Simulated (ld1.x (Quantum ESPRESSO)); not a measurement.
**Pseudopotential generation, with input and output: Sb**

Antimony (Sb, Z = 51), core [Kr] 4d10, reference valence 5s2 5p2 (an ion of charge +1), valence charge 5. Level asked for: PAW potential, LDA (PZ), scalar-relativistic, made with ld1.x (Quantum ESPRESSO) 7.5.

Input file:
```
 &input
   title='Sb', zed=51., rel=1, dft='PZ', iswitch=3,
   config='[Kr] 4d10 5s2 5p2 5d-2',
   nld=3, rlderiv=2.30, eminld=-4.0, emaxld=5.0, deld=0.02
 /
 &inputp
   pseudotype=3, lpaw=.true., tm=.true., lloc=2,
   nlcc=.true., new_core_ps=.true., rcore=1.05,
   which_augfun='BESSEL', rmatch_augfun=1.30,
   file_pseudopw='Sb.UPF', file_wfcaegen='ae.wfc', file_wfcncgen='nc.wfc', file_beta='beta', file_chi='chi', file_wfcusgen='us.wfc'
 /
5
5S  1  0   2.00   0.00  1.50  2.05  0.0
5S  1  0   0.00  -1.10  1.50  2.05  0.0
5P  2  1   2.00   0.00  1.55  2.10  0.0
5P  2  1   0.00   1.85  1.55  2.10  0.0
5D  3  2  -2.00   0.05  1.80  1.80  0.0
 &test
   configts(1)='5s2 5p2'
 /
```

Command:
```bash
ld1.x < Sb.in > Sb.out
```

The program's output:
```
     Program LD1 v.7.5
     --------------------------- All-electron run ----------------------------

     Sb
     scalar relativistic calculation

     atomic number is 51.00
     dft =PZ   lsd =0 sic =0 latt =0  beta=0.20 tr2=1.0E-14
     Exchange-correlation= PZ
                           (   1   1   0   0   0   0   0)
     mesh =1243 r(mesh) =  98.80758 a.u. xmin = -7.00 dx = 0.01250
     1 Ry =  13.60569312 eV, c = 137.03599908

     n l     nl                  e(Ry)          e(Ha)          e(eV)
     1 0     1S 1( 2.00)     -2225.5015     -1112.7507    -30279.4898
     2 0     2S 1( 2.00)      -339.2617      -169.6308     -4615.8902
     2 1     2P 1( 6.00)      -304.8168      -152.4084     -4147.2434
     3 0     3S 1( 2.00)       -66.9826       -33.4913      -911.3451
     3 1     3P 1( 6.00)       -55.7534       -27.8767      -758.5641
     4 0     4S 1( 2.00)       -11.5442        -5.7721      -157.0667
     4 1     4P 1( 6.00)        -8.0975        -4.0488      -110.1726
     3 2     3D 1(10.00)       -38.5667       -19.2834      -524.7271
     4 2     4D 1(10.00)        -3.0938        -1.5469       -42.0930
     5 0     5S 1( 2.00)        -1.5403        -0.7702       -20.9569
     5 1     5P 1( 2.00)        -0.8992        -0.4496       -12.2340

     final scf error:  6.8E-15 reached in  33 iterations

     Etot =  -12951.307776 Ry,   -6475.653888 Ha, -176211.519141 eV

     Ekin =   13542.462092 Ry,    6771.231046 Ha,  184254.583352 eV
     Encl =  -31303.581356 Ry,  -15651.790678 Ha, -425906.921580 eV
     Eh   =    5138.470855 Ry,    2569.235428 Ha,   69912.457581 eV
     Exc  =    -328.659367 Ry,    -164.329684 Ha,   -4471.638493 eV

     normalization and overlap integrals

     s(1S/1S) =  1.000000  <r> =   0.0284  <r2> =    0.0011  r(max) =   0.0184
     s(2S/2S) =  1.000000  <r> =   0.1227  <r2> =    0.0178  r(max) =   0.1034
     s(2P/2P) =  1.000000  <r> =   0.1072  <r2> =    0.0140  r(max) =   0.0826
     s(3S/3S) =  1.000000  <r> =   0.3311  <r2> =    0.1253  r(max) =   0.2991
     s(3P/3P) =  1.000000  <r> =   0.3292  <r2> =    0.1257  r(max) =   0.2954
     s(4S/4S) =  1.000000  <r> =   0.7906  <r2> =    0.7074  r(max) =   0.7266
     s(4P/4P) =  1.000000  <r> =   0.8523  <r2> =    0.8299  r(max) =   0.7639
     s(3D/3D) =  1.000000  <r> =   0.3056  <r2> =    0.1108  r(max) =   0.2449
     s(4D/4D) =  1.000000  <r> =   1.0298  <r2> =    1.2532  r(max) =   0.8442
     s(5S/5S) =  1.000000  <r> =   2.1500  <r2> =    5.2301  r(max) =   1.8555
     s(5P/5P) =  1.000000  <r> =   2.6560  <r2> =    8.0520  r(max) =   2.2382

     ------------------------ End of All-electron run ------------------------

     --------------------- Generating PAW atomic setup --------------------

      Generating local pot.: lloc=2, matching radius rcloc =   1.8000

      Computing core charge for nlcc:

       r > 1.06 : true rho core
      Core charge pseudized with two Bessel functions
      Integrated core pseudo-charge :  25.03
      Wfc-us  5S rcutus= 2.051  Estimated cut-off energy=    10.99 Ry
      Wfc-us  5S rcutus= 2.051  Estimated cut-off energy=    11.73 Ry
      Wfc-us  5P rcutus= 2.103  Estimated cut-off energy=    16.67 Ry
      Wfc-us  5P rcutus= 2.103  Estimated cut-off energy=    22.26 Ry

     Required augmentation: BESSEL   radius:    1.300000
     Suggested rho cutoff for augmentation:  31.87 Ry

 %%%%%%%%%%%%%%%%%%%%%%%%%%%%%%%%%%%%%%%%%%%%%%%%%%%%%%%%%%%%%%%%%%%%%%%%%%%%%%
     Error in routine new_paw_hamiltonian (1):
     negative rho
 %%%%%%%%%%%%%%%%%%%%%%%%%%%%%%%%%%%%%%%%%%%%%%%%%%%%%%%%%%%%%%%%%%%%%%%%%%%%%%

     stopping ...
```

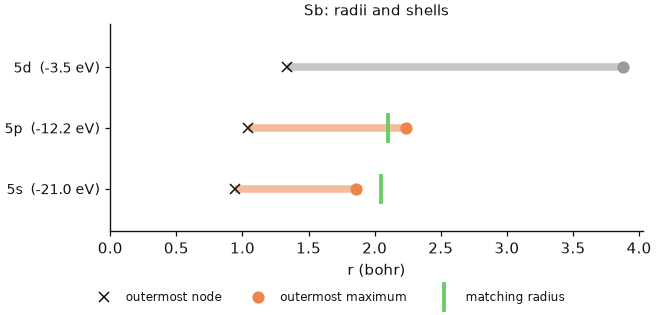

Figure 1. Outer shells of the all-electron reference atom: each bar runs from the outermost node (or the nucleus) to the outermost maximum of u(r); the tick is the radius chosen for the pseudo-wave. Shells without a tick have no pseudo-wave of their own. Levels, nodes and maxima are from ld1.x, scalar-relativistic.

- Radii against the shells: 5s: 2.05 bohr, outside the maximum; 5p: 2.10 bohr, between node and maximum.

Outcome:

```tsv
quantity	value
outcome	ended with an error
hardware	1 CPU thread, shared host
```

Diagnosis:

The generator stopped with the message “new_paw_hamiltonian: negative rho”. In words: the spherical valence density built from the smooth waves and the augmentation charge turned negative at some radius.

Timing: the calculation behind this lasted 0.18 s of wall time on one thread (processor not recorded).
